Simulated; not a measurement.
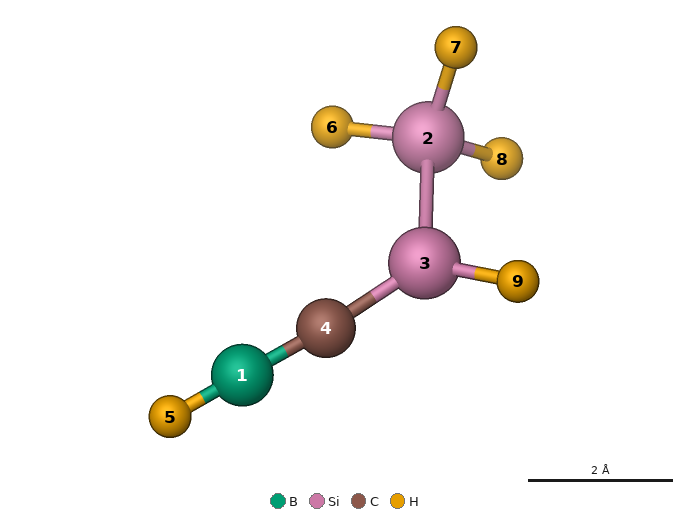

The view is orthographic, and the bar gives the scale. The computed structure is the end point of a PBE0-D4/def2-TZVP optimisation. No frequency run is at hand to confirm it as a minimum.

Give an XYZ file in the frame of the picture: x to the right, y up, z towards the viewer, origin at the mean of the atomic positions.

```xyz
9
CH5BSi2
B   -1.89  -1.92   1.07
Si   0.71   1.39  -1.00
Si   0.65  -0.36   0.54
C   -0.72  -1.27   0.88
H   -2.90  -2.50   1.25
H   -0.63   1.54  -1.62
H    1.09   2.65  -0.30
H    1.73   1.10  -2.04
H    1.96  -0.62   1.22
```

The PBE0-D4/def2-TZVP run behind this (9 atoms in its input) took 66 s of wall time on 2 threads of Arm Neoverse V2. The host was shared with other jobs. The program was a development build.
